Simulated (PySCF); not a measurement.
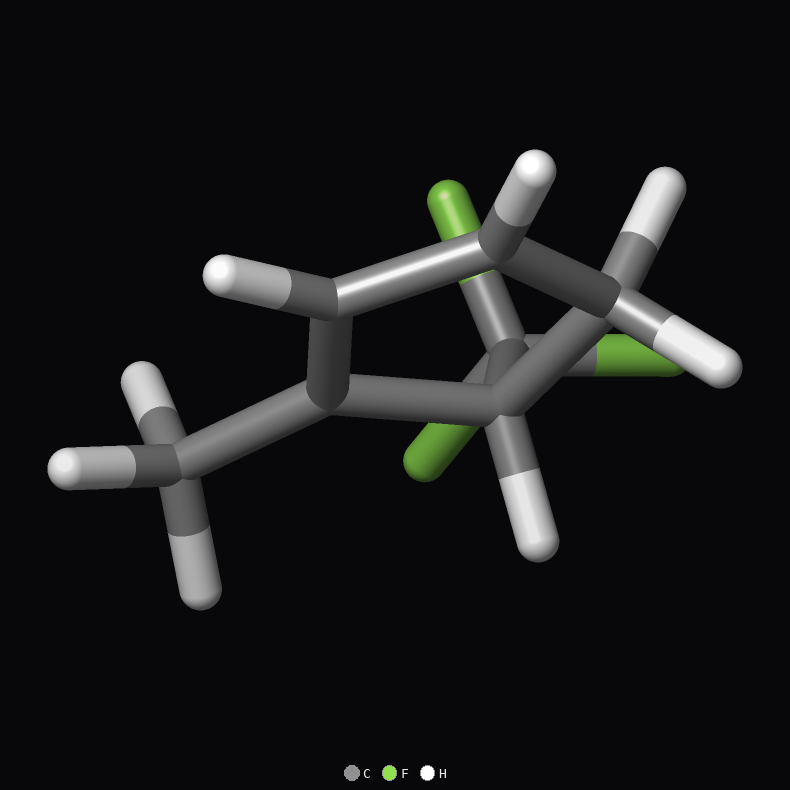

Charge +1, singlet. Computed geometry: PBE0-D3(BJ)/def2-SVP optimisation. No frequency run is at hand to confirm it as a minimum.

Give the structural formula.

SMILES: CC1=C[CH+]C[C@@H]1C(F)(F)F

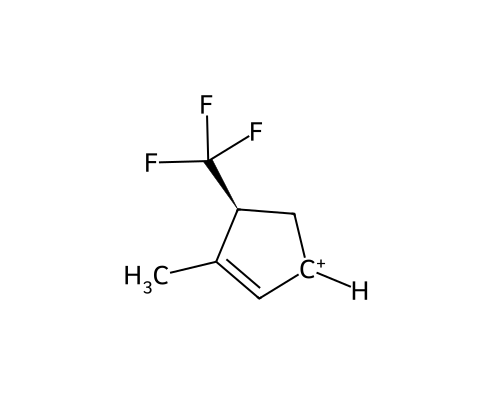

The PBE0-D3(BJ)/def2-SVP geometry optimisation behind this (18 atoms in its input) took 3.4 min of wall time on one thread (processor not recorded).
